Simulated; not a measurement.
# CH$_{4}$OSi (SMILES C[SiH]=O): what the fields show

The calculation's input:

```
basis:
  gaussian:
    orbitals: def2-TZVPD
crystal:
  periodic: [false, false, false]
  atoms:
    - {symbol: C, position_ang: [-0.888554, -0.348156, -1.555971]}
    - {symbol: O, position_ang: [2.045220, -0.950430, -1.997119]}
    - {symbol: Si, position_ang: [0.827087, -0.861229, -1.072426]}
    - {symbol: H, position_ang: [-1.597828, -1.156510, -1.331521]}
    - {symbol: H, position_ang: [-0.943822, -0.104397, -2.621804]}
    - {symbol: H, position_ang: [-1.196801, 0.526839, -0.967511]}
    - {symbol: H, position_ang: [0.901727, -1.194535, 0.382670]}
hamiltonian:
  xc: {name: PBE0}
output: {forces: true, orbitals: {seedname: orbitals}}
```

Run with:

```sh
dft run input.yaml --threads 1 --pin off --max-ram 2610MiB --events-out events.jsonl --progress --plain --runs-dir runs
```

Geometry: PBE0-D3(BJ)/pcseg-1.

All numbers below come from isolated molecule in a Gaussian basis; Kohn-Sham density functional theory, functional PBE0.

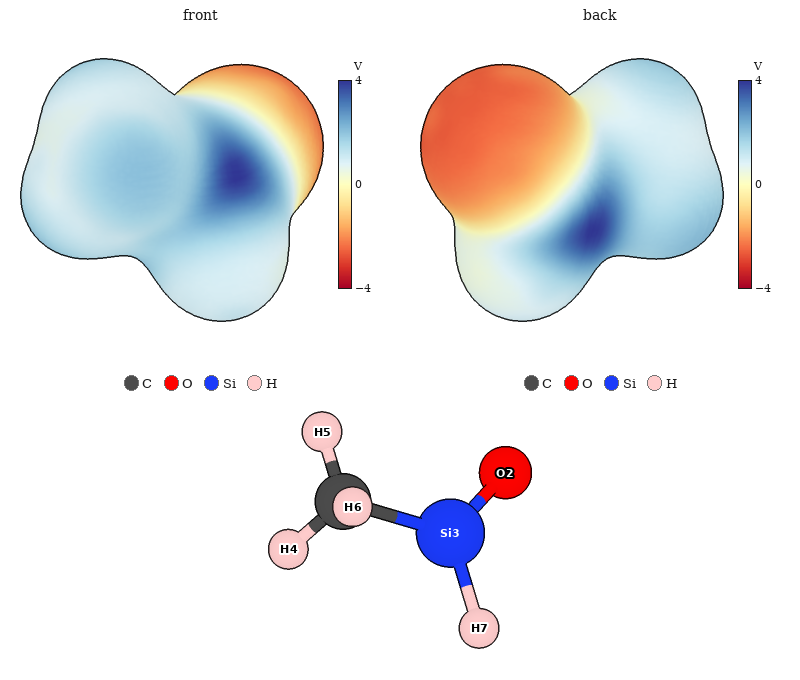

Figure 1. The electrostatic potential painted on the density surface at 0.004 e/bohr³, seen from the front and from behind; red is negative and blue positive. The bare structure is drawn below in the same view.

Describe the electrostatic potential map.

Answer. The most negative region (about −2.6 V) lies over O2, the most positive (about +3.9 V) over Si3. O2 is a likely acceptor of a hydrogen bond.

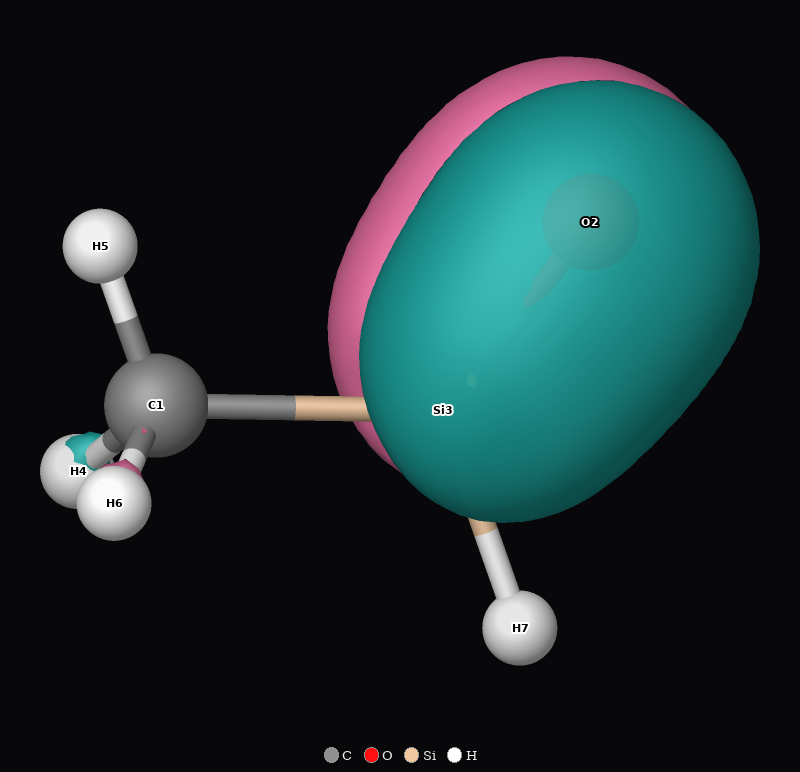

Figure 2. The HOMO−1 at ±0.1 Å⁻³ᐟ² (teal and pink are the two phases), seen across its widest extent.

Describe this orbital and give its energy.

Answer. Its weight (Hirshfeld) is mainly on O2 (about 70 %) and Si3 (about 25 %). Its energy is −8.70 eV.

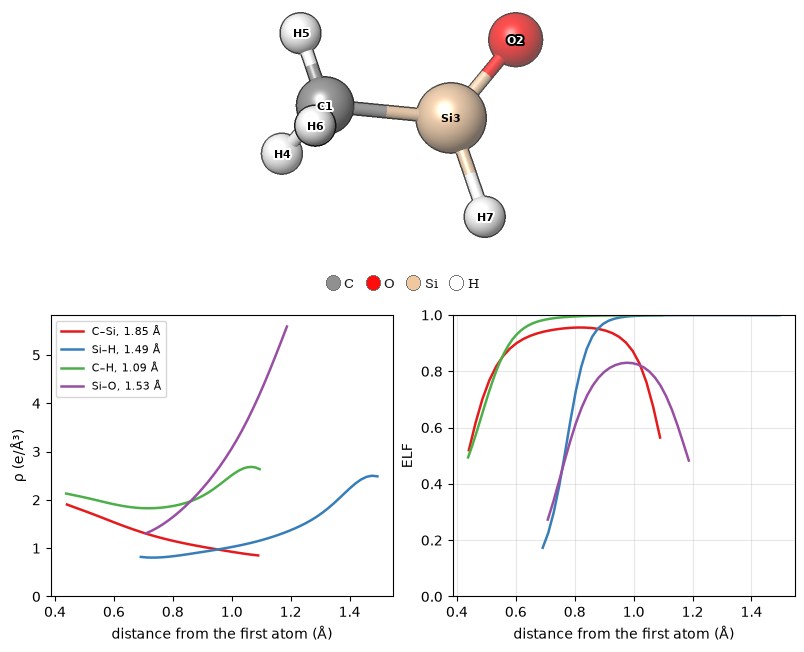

Figure 3. Total electron density and electron localisation function along straight lines between neighbouring atoms. The curves leave out the atomic cores. The structure is drawn too.

What can be read from the curves?

Answer. C–Si (1.85 Å): ρ at the midpoint is about 1 e/Å³; the ELF peaks at about 0.95 between the atoms (a shared electron pair).
Si–H (1.49 Å): the density is about 0.81 e/Å³ at the midpoint; the ELF climbs to about 1 towards the hydrogen, as it does in any bond to H.
C–H (1.09 Å): ρ at the midpoint is about 2 e/Å³; the ELF climbs to about 1 towards the hydrogen: a covalent bond by its length.
Si–O (1.53 Å): the density is about 1.5 e/Å³ at the midpoint; the ELF peaks at about 0.85 between the atoms (a short, strongly polar bond).

The run behind this (7 atoms in its input) took 2.3 s of wall time on one thread of Intel Xeon 6975P-C (Granite Rapids). The host was shared, so the time is rough. The program was a development build.
